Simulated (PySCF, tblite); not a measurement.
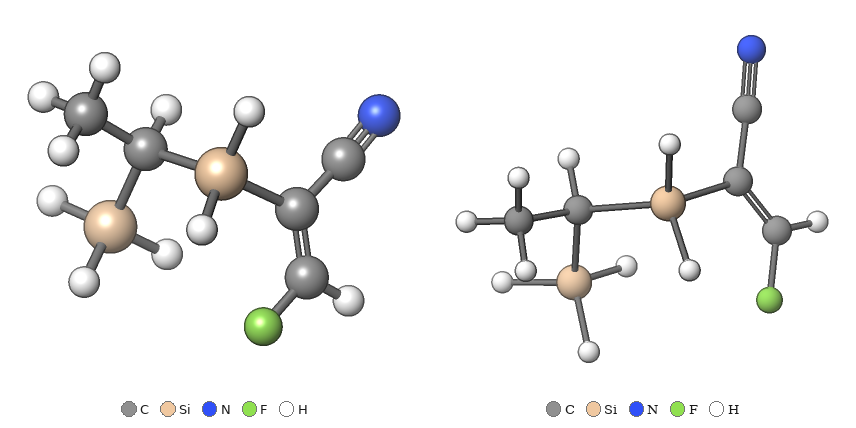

Both panels show the same species.

The computed structure is the end point of a GFN2-xTB optimisation. A GFN2-xTB frequency run at this geometry shows a minimum.

What does the picture show?

The molecule is C₅H₁₀FNSi₂. As SMILES it reads `C[C@H]([SiH3])[SiH2]/C(C#N)=C\F`. It has no ring. Among its groups: nitrile, alkene, C–F bond, Si–H bond. The point group is C1. Coordination: 2 C tetrahedral; 2 Si tetrahedral; 2 C trigonal planar; 1 C linear.

The parts below concern this one geometry. Atoms keep their numbers from picture to picture.

NMR shielding

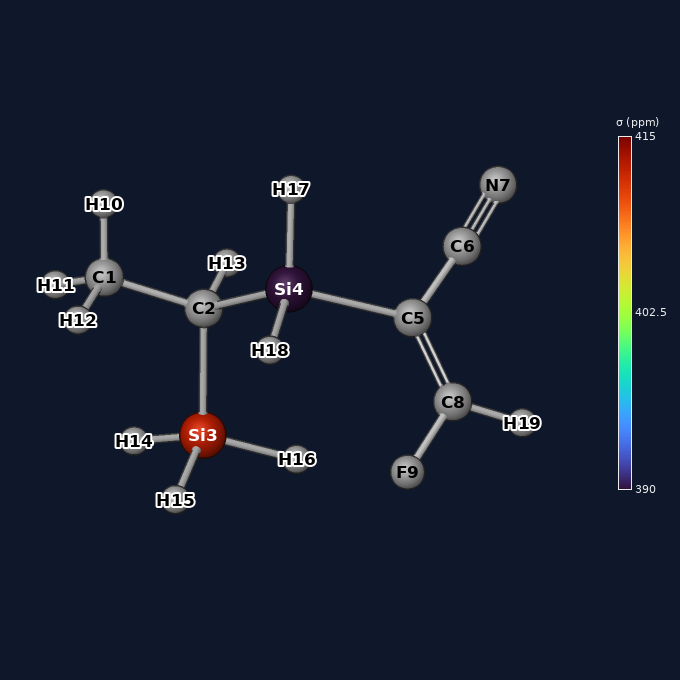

Atoms are coloured by their isotropic NMR shieldings (Si only, the others grey). A GFN2-xTB frequency run at this geometry shows a minimum. Method: GIAO PBE0/pcSseg-1 NMR shielding, non-relativistic, gas phase (PySCF 2.14.0).

Give the isotropic NMR shieldings of the Si atoms atom by atom.

```json
{"atom": "Si3", "σ (ppm)": "412.9"}
{"atom": "Si4", "σ (ppm)": "390.1"}
```

Charges

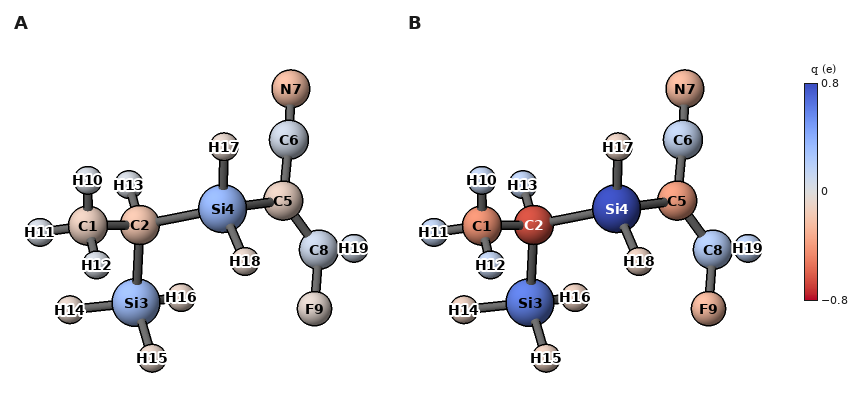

Atomic charges of one calculation by 2 schemes, on one colour scale. A GFN2-xTB frequency run at this geometry shows a minimum. Level of theory: PBE0/pcSseg-1 (PySCF 2.14.0).

The schemes are Hirshfeld, IAO. Which panel shows which?

A Hirshfeld, B IAO.

List the charges (e), one line for each set of equivalent atoms.

```csv
atom,Hirshfeld,IAO
C1,−0.12,−0.41
C2,−0.19,−0.64
Si3,0.30,0.59
Si4,0.34,0.77
C5,−0.10,−0.37
C6,0.07,0.14
N7,−0.23,−0.25
C8,0.09,0.21
F9,−0.05,−0.25
H10,0.04,0.14
H11,0.04,0.15
H12,0.04,0.14
H13,0.04,0.16
H14,−0.07,−0.11
H15,−0.08,−0.12
H16,−0.08,−0.12
H17,−0.07,−0.11
H18,−0.07,−0.11
H19,0.08,0.17
```

Quadrupole coupling

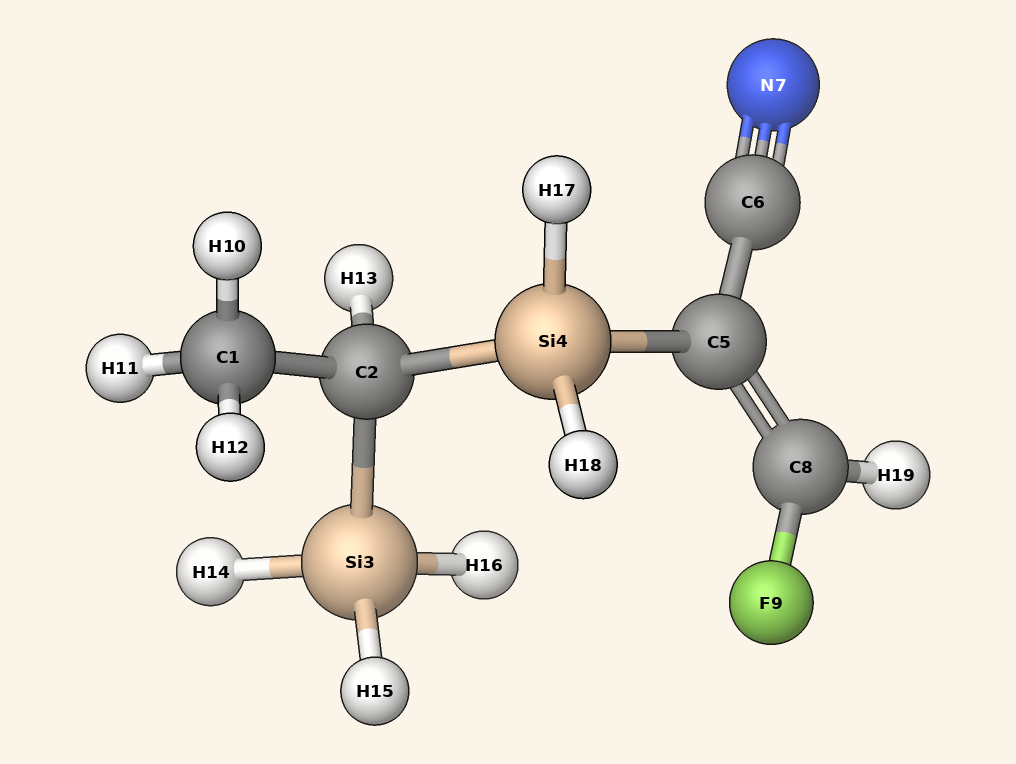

A GFN2-xTB frequency run at this geometry shows a minimum. Electric field gradients from the ground-state density, PBE0/pcSseg-1 (PySCF 2.14.0), non-relativistic apart from any core potentials.

Give the largest field-gradient component, the quadrupole coupling constant and the asymmetry for 14N at N7 (Q = 20.44 mb), 2H at H10 (Q = 2.86 mb), 2H at H11 (Q = 2.86 mb).

```csv
atom,V_zz (a.u.),e²qQ/h (MHz),η
N7,−0.946,−4.54,0.06
H10,0.311,0.209,0.03
H11,0.312,0.209,0.03
```

The geometry is semi-empirical. Around Si such bond lengths and angles can be off by a tenth of an ångström or more and by several degrees, and values that hang on the shape move with them.

Wall time with 19 atoms in the input: PBE0/pcSseg-1 NMR shielding in PySCF, 28 s, on one thread of AMD EPYC 9R45. Time covers all that its run computed. The hosts were shared with other jobs, which can slow a run.
